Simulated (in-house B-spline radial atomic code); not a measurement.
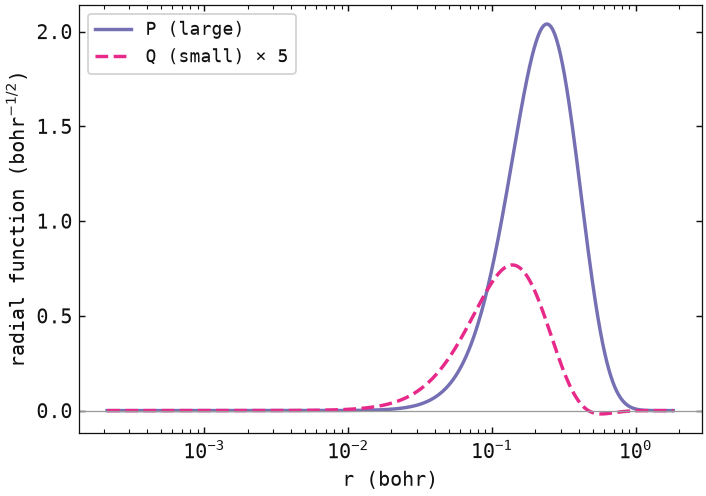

Am⁴⁸⁺ (Z = 95, 47 electrons) in the configuration [Kr] 4d9 4f1 5g1 (open shells shared over both j by 2j + 1). Computed with an in-house B-spline radial code: Dirac-Hartree-Fock, average of configuration, Fermi nucleus, basis-set limit.

The plot shows the large and small radial components of the 4f5/2 spinor.

### Describe it and give its main numbers.

The spinor has κ = 3: the large component has l = 3 and 0 radial nodes, the small one has l = 2. The small component carries 0.35 % of the norm; ⟨r⟩ = 0.279 bohr and the eigenvalue is −2516 eV.

Run time: the calculation behind this needed 1.2 s (wall time) on one thread (processor not recorded).
